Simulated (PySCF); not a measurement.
**Geometry relaxation of C2H7GaO**

The run: geometry relaxation of C2H7GaO, SMILES C[O][GaH][CH3]. Method and program: PBE0-D3(BJ)/def2-SVP geometry optimisation, gas phase (PySCF 2.14.0).

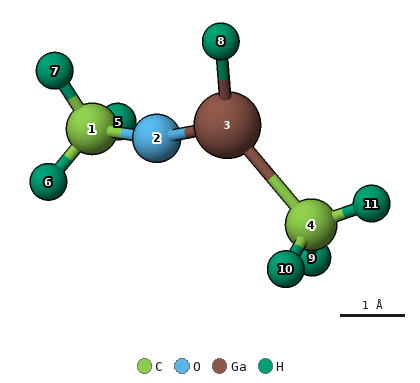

*The structure as given in the input (ball-and-stick view, seen at a tilt; atoms are numbered from 1 in the order of the input). Sticks mark near contacts.*

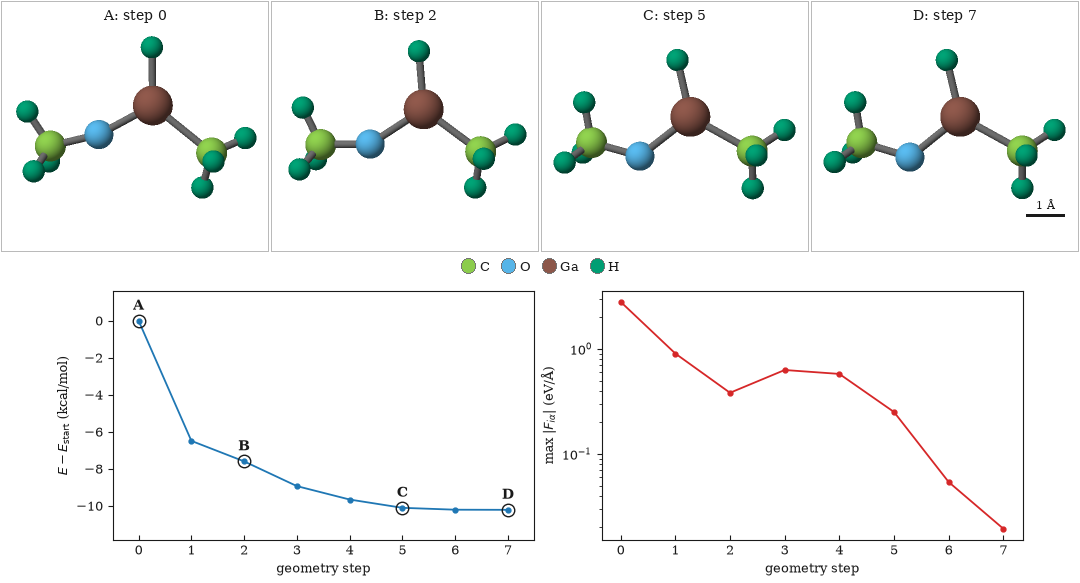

*Frames of the relaxation (ball-and-stick view, seen at a tilt) above the curves, on which the letters mark them (steps are counted from 0).*

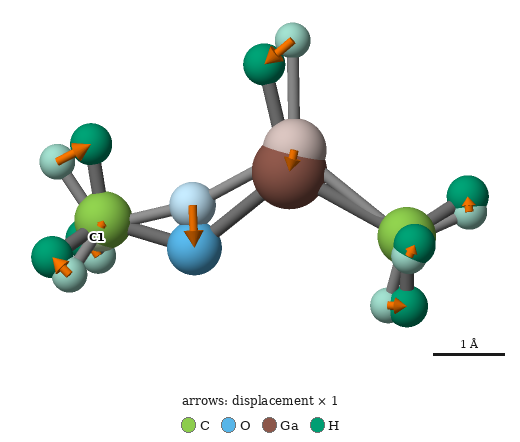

*Start (faint) and end (solid) with the displacements as orange arrows, at true length (ball-and-stick view, seen at a tilt). The two geometries are laid on each other by the best rigid fit.*

Over 7 geometry steps the energy falls by 10.2 kcal/mol. The largest force component goes from 2.8 to 0.019 eV/Å. The atom that moves furthest after the best rigid fit is O2 (0.61 Å). Largest moves by element: O 0.61 Å, H 0.56 Å, Ga 0.32 Å, C 0.10 Å. Among the contacts that change: Ga3–C4 2.070 → 1.952 Å, O2–Ga3 1.707 → 1.790 Å, C4–H11 1.050 → 1.100 Å, C1–H5 1.089 → 1.106 Å. Among the angles that change: C1–O2–Ga3 165.4° → 126.1°, Ga3–C4–H9 105.7° → 110.4°, O2–C1–H7 109.7° → 113.6°. (Atoms are counted from 1 in the order of the input.)

The input that produced these results follows, with the program's output.

Input:
```
{"job": {"xc": "PBE0", "basis": "def2-SVP", "d3": "d3bj", "grid": 1, "shake": 0.01, "kind": "geom"}, "charge": 0, "multiplicity": 1}
C     -2.189870    -0.508970     0.288410
O     -0.884790    -0.049800     0.123070
Ga     0.514560     0.840170    -0.283400
C      2.287300    -0.039030     0.323800
H     -2.367170    -1.406460    -0.302050
H     -2.403720    -0.689100     1.337540
H     -2.910050     0.270830    -0.059060
H      0.308140     2.197940    -1.041550
H      2.060630    -1.105120     0.454410
H      2.567570     0.351360     1.303990
H      3.055510     0.112340    -0.375890
```

The first line tells a small driver script what to run in PySCF; the rest is the geometry in Å.

Run as:
```bash
OMP_NUM_THREADS=1 python <driver script> task.json out
```

What the program printed:
```
step   0  E = -2079.70278580  max force = 0.054626
step   1  E = -2079.71312415  max force = 0.017589
step   2  E = -2079.71488918  max force = 0.007436
step   3  E = -2079.71701663  max force = 0.012256
step   4  E = -2079.71817155  max force = 0.011246
step   5  E = -2079.71888428  max force = 0.004880
step   6  E = -2079.71904714  max force = 0.001050
step   7  E = -2079.71905773  max force = 0.000377
optimisation converged
```

Trajectory as extended XYZ (Å, eV, eV/Å), 8 frames, from step=0 to step=7:
```
11
Properties=species:S:1:pos:R:3:forces:R:3 step=0 energy=-56591.59531
C    -2.1899   -0.5090    0.2884    0.4787   1.6747  -0.7485
O    -0.8848   -0.0498    0.1231   -1.4937  -1.4631   0.6761
Ga    0.5146    0.8402   -0.2834    2.3091   0.4043  -0.0224
C     2.2873   -0.0390    0.3238   -2.8090   0.0898   0.7061
H    -2.3672   -1.4065   -0.3020   -0.0644  -0.5006  -0.1328
H    -2.4037   -0.6891    1.3375   -0.0909  -0.3074   0.5648
H    -2.9101    0.2708   -0.0591    0.0131  -0.3282   0.0892
H     0.3081    2.1979   -1.0415   -0.0017   0.0420  -0.0349
H     2.0606   -1.1051    0.4544    0.1052  -0.1071  -0.0948
H     2.5676    0.3514    1.3040    0.1410   0.2349   0.2090
H     3.0555    0.1123   -0.3759    1.4126   0.2606  -1.2118
11
Properties=species:S:1:pos:R:3:forces:R:3 step=1 energy=-56591.87663
C    -2.2078   -0.4678    0.2733   -0.0757   0.2248  -0.0721
O    -0.8597   -0.2163    0.2207    0.9044  -0.0819   0.0845
Ga    0.5526    0.7788   -0.2441   -0.0976  -0.1921   0.1245
C     2.2763   -0.0275    0.3177   -0.4241   0.1154  -0.2349
H    -2.4560   -1.3688   -0.3205   -0.0857   0.0290   0.0304
H    -2.5162   -0.6610    1.3192   -0.0822  -0.0201  -0.0617
H    -2.8243    0.3700   -0.1070   -0.0806  -0.0104  -0.0248
H     0.2958    2.1321   -1.0059   -0.0585  -0.0564   0.0262
H     2.1226   -1.1058    0.4531    0.0524  -0.0864  -0.0328
H     2.5812    0.3881    1.2894    0.0676   0.0893  -0.0085
H     3.0736    0.1522   -0.4259   -0.1202  -0.0112   0.1692
11
Properties=species:S:1:pos:R:3:forces:R:3 step=2 energy=-56591.92466
C    -2.1847   -0.4573    0.2722   -0.0521   0.2114  -0.1266
O    -0.8206   -0.2594    0.2497    0.1785  -0.3824   0.2285
Ga    0.5544    0.7525   -0.2283   -0.1847   0.1749  -0.0987
C     2.2569   -0.0255    0.3124   -0.0428  -0.0708  -0.0049
H    -2.4622   -1.3463   -0.3253   -0.0074   0.0153  -0.0201
H    -2.5346   -0.6478    1.3045    0.0088   0.0307  -0.0015
H    -2.7684    0.3996   -0.1212    0.0165  -0.0015  -0.0045
H     0.2542    2.0942   -0.9870   -0.0407  -0.0013   0.0018
H     2.1294   -1.1094    0.4491    0.0447   0.0106  -0.0029
H     2.5707    0.4061    1.2758    0.0483   0.0175  -0.0119
H     3.0431    0.1672   -0.4319    0.0309  -0.0044   0.0409
11
Properties=species:S:1:pos:R:3:forces:R:3 step=3 energy=-56591.98255
C    -2.1727   -0.4263    0.2596   -0.0872   0.0554  -0.1134
O    -0.7907   -0.3915    0.3281   -0.4193  -0.6302   0.3410
Ga    0.5264    0.6567   -0.1757   -0.0037   0.5364  -0.3145
C     2.2684   -0.0196    0.3045    0.2515  -0.1449   0.2084
H    -2.5159   -1.2768   -0.3587    0.0388   0.0051  -0.0665
H    -2.6118   -0.5875    1.2609    0.0370   0.0824   0.0563
H    -2.6339    0.4898   -0.1642    0.0867   0.0010   0.0260
H     0.1114    1.9702   -0.9242   -0.0012   0.0617  -0.0225
H     2.2344   -1.1103    0.4508   -0.0027   0.0672   0.0327
H     2.6030    0.4507    1.2444   -0.0232  -0.0580   0.0051
H     3.0194    0.2186   -0.4556    0.1234   0.0241  -0.1525
11
Properties=species:S:1:pos:R:3:forces:R:3 step=4 energy=-56592.01398
C    -2.1363   -0.3911    0.2442   -0.1957  -0.2706   0.0152
O    -0.7687   -0.5670    0.4298   -0.5783  -0.3296   0.1628
Ga    0.4712    0.5550   -0.1225    0.2938   0.4535  -0.2621
C     2.2666   -0.0164    0.2989    0.3945  -0.0095   0.1812
H    -2.5477   -1.1817   -0.4111    0.0288   0.0175  -0.0787
H    -2.6750   -0.4946    1.2031    0.0129   0.1208   0.0623
H    -2.4163    0.5842   -0.2044    0.0655  -0.0100   0.0513
H    -0.0749    1.8321   -0.8539    0.0181   0.0216   0.0035
H     2.3282   -1.1043    0.4566   -0.0819   0.0710   0.0402
H     2.6145    0.4926    1.2147   -0.0642  -0.0885   0.0231
H     2.9763    0.2652   -0.4857    0.1064   0.0239  -0.1989
11
Properties=species:S:1:pos:R:3:forces:R:3 step=5 energy=-56592.03337
C    -2.1693   -0.4054    0.2453    0.0039  -0.0252  -0.0148
O    -0.7938   -0.5429    0.4100   -0.2477  -0.2509   0.1051
Ga    0.4869    0.5646   -0.1279    0.0769   0.2031  -0.1226
C     2.2953   -0.0103    0.3003    0.1384  -0.0026   0.0819
H    -2.5734   -1.2020   -0.4079    0.0444   0.0066  -0.0175
H    -2.6890   -0.5034    1.2161    0.0219   0.0435   0.0190
H    -2.4700    0.5650   -0.1984    0.0160   0.0058   0.0103
H    -0.0321    1.8519   -0.8609    0.0077   0.0351  -0.0084
H     2.3391   -1.0978    0.4583   -0.0320   0.0205   0.0237
H     2.6362    0.4883    1.2232   -0.0417  -0.0417   0.0098
H     3.0083    0.2659   -0.4883    0.0123   0.0057  -0.0865
11
Properties=species:S:1:pos:R:3:forces:R:3 step=6 energy=-56592.03780
C    -2.1665   -0.4073    0.2439    0.0324   0.0094   0.0026
O    -0.7942   -0.5649    0.4188   -0.0179  -0.0402  -0.0010
Ga    0.4816    0.5627   -0.1279    0.0020   0.0166  -0.0084
C     2.2972   -0.0080    0.3013    0.0540   0.0300  -0.0074
H    -2.5737   -1.1974   -0.4148    0.0014  -0.0001   0.0101
H    -2.6912   -0.4889    1.2135   -0.0080   0.0039  -0.0064
H    -2.4448    0.5685   -0.2023   -0.0152   0.0029  -0.0043
H    -0.0463    1.8504   -0.8574    0.0031  -0.0004   0.0063
H     2.3352   -1.0946    0.4627   -0.0209  -0.0049   0.0058
H     2.6339    0.4877    1.2264   -0.0129  -0.0065   0.0018
H     3.0069    0.2658   -0.4942   -0.0179  -0.0108   0.0011
11
Properties=species:S:1:pos:R:3:forces:R:3 step=7 energy=-56592.03809
C    -2.1643   -0.4077    0.2427    0.0133   0.0025   0.0081
O    -0.7924   -0.5683    0.4184    0.0038   0.0019  -0.0194
Ga    0.4815    0.5642   -0.1282   -0.0047  -0.0071   0.0093
C     2.2975   -0.0066    0.3020    0.0171   0.0144  -0.0096
H    -2.5728   -1.1990   -0.4133   -0.0016  -0.0037   0.0028
H    -2.6900   -0.4861    1.2120   -0.0061   0.0031  -0.0003
H    -2.4429    0.5672   -0.2057   -0.0001  -0.0015  -0.0043
H    -0.0476    1.8519   -0.8559   -0.0017  -0.0001   0.0044
H     2.3293   -1.0934    0.4644   -0.0097  -0.0025   0.0029
H     2.6330    0.4878    1.2280   -0.0025   0.0008  -0.0005
H     3.0068    0.2638   -0.4946   -0.0077  -0.0078   0.0064
```

Results in brief:

| quantity | value |
| --- | --- |
| outcome | converged |
| total energy | −2079.719058 hartree |
| dipole moment | 0.98 D |
| point group | C1 |
| hardware | 1 CPU thread, shared host |
| wall time | 35 s |
| peak memory | 0.44 GiB |

Hardware: one thread of Arm Neoverse V1. The machine was shared with other jobs.
